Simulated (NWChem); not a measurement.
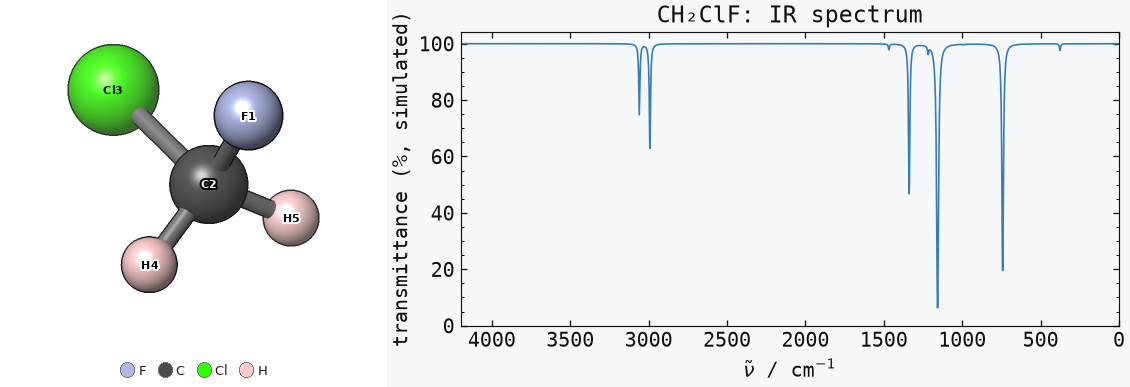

Infrared spectrum of CH₂ClF, SMILES FCCl. Unscaled harmonic wavenumbers and double-harmonic intensities, SVWN5/6-31G(d) in NWChem 7.3.0, at a geometry relaxed at this level, isolated molecule. Lorentzian lines of 8 cm⁻¹ full width. Close modes add up in the curve.

### Which is the highest mode?

3059.4 cm⁻¹ (16.4 km/mol).

### List the modes.

```
  cm⁻¹  km/mol
 376.5     1.4
 742.1    96.3
 992.1     0.1
1157.2   156.4
1217.2     1.5
1338.3    43.8
1467.5     1.2
2991.8    27.2
3059.4    16.4
```

Caveats: double-zeta basis.

Time and hardware: the NWChem run behind this (5 atoms in its input) took 33 s of wall time on one thread of Intel Xeon 6975P-C (Granite Rapids). Launch command: `nwchem m1.nw > m1.out`. The host was shared with other jobs.
